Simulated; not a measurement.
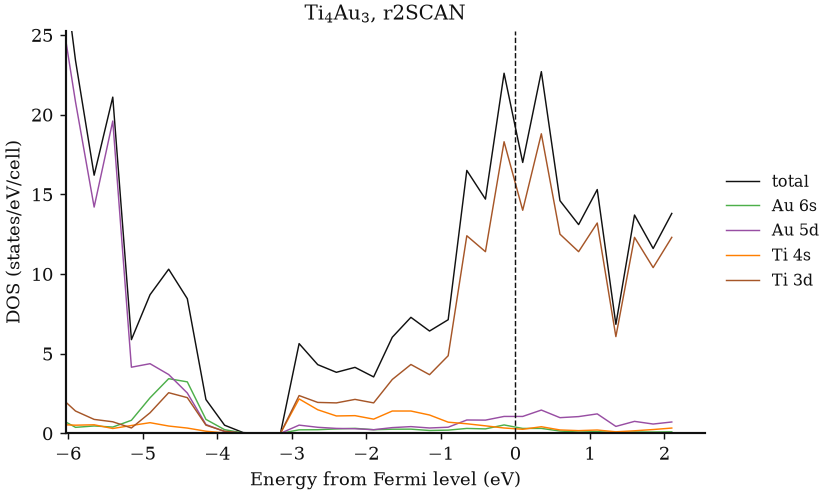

Density of states. Energies are counted from the Fermi level. The partial curves are projected on Löwdin-orthogonalised atomic shells.

The input:

```
crystal:
  lattice:
    - [-3.771591, 3.771591, 3.771591]
    - [3.771591, -3.771591, 3.771591]
    - [3.771591, 3.771591, -3.771591]
  atoms:
    - { symbol: Au, position: [0.25, 0.625, 0.375] }
    - { symbol: Au, position: [0.375, 0.25, 0.625] }
    - { symbol: Au, position: [0.75, 0.875, 0.125] }
    - { symbol: Au, position: [0.125, 0.75, 0.875] }
    - { symbol: Au, position: [0.625, 0.375, 0.25] }
    - { symbol: Au, position: [0.875, 0.125, 0.75] }
    - { symbol: Ti, position: [0.148, 0.148, 0.148] }
    - { symbol: Ti, position: [0.852, 0.5, 0.0] }
    - { symbol: Ti, position: [0.5, 0.0, 0.352] }
    - { symbol: Ti, position: [0.0, 0.852, 0.5] }
    - { symbol: Ti, position: [0.352, 0.5, 0.0] }
    - { symbol: Ti, position: [0.648, 0.648, 0.648] }
    - { symbol: Ti, position: [0.0, 0.352, 0.5] }
    - { symbol: Ti, position: [0.5, 0.0, 0.852] }
  symmetry: { tolerance: 0.0003 }
kpoints:
  mp_grid: { grid: [6, 6, 6], shift: [0, 0, 0] }
  band_path:
    path:
      - [0.0, 0.0, 0.0]
      - [0.5, -0.5, 0.5]
      - [0.0, 0.0, 0.5]
      - [0.0, 0.0, 0.0]
      - [0.25, 0.25, 0.25]
      - [0.5, -0.5, 0.5]
      - [0.25, 0.25, 0.25]
      - [0.0, 0.0, 0.5]
    npoints: 8
magnetization:
  spin_polarized: false
scf:
  occupations: { method: fermi_dirac }
  lower_state_search: "off"
  max_iter: 200
hamiltonian:
  pseudopotentials: { kind: paw }
  xc: r2scan
basis:
  ecutwfc: 500
  fft_grid_basis: typed
output:
  forces: true
  stress: true
  eigenvalues: true
  bader: true
  populations: true
  elf: true
  write_potential: true
  volumetric_format: npy
  dos:
    e_range: [-12, 8]
    de: 0.05
    projected: { site_lists: { Au: [Au], Ti: [Ti] } }
checkpoint:
  read: saved_state
```

Q: What is the density of states at the Fermi level?

A: It is a metal. The density of states at the Fermi level is about 20 per eV and cell (mean within 0.25 eV), or 1.4 per atom.

Q: Which states dominate at the Fermi level?

A: By projected weight, the states within 0.3 eV of the Fermi level are Ti 3d (90 %).

The structure was built from a prototype or by substitution, so it need not be a known phase. The cell is at 31 GPa in this functional. Spin-orbit coupling is left out, which matters for Au. The run has no spin polarisation, and a density of states this high at the Fermi level may favour a magnetic state.

Run time: the run behind this (14 atoms in its input) needed 5.1 min on one thread (processor not recorded). The program was a development build.
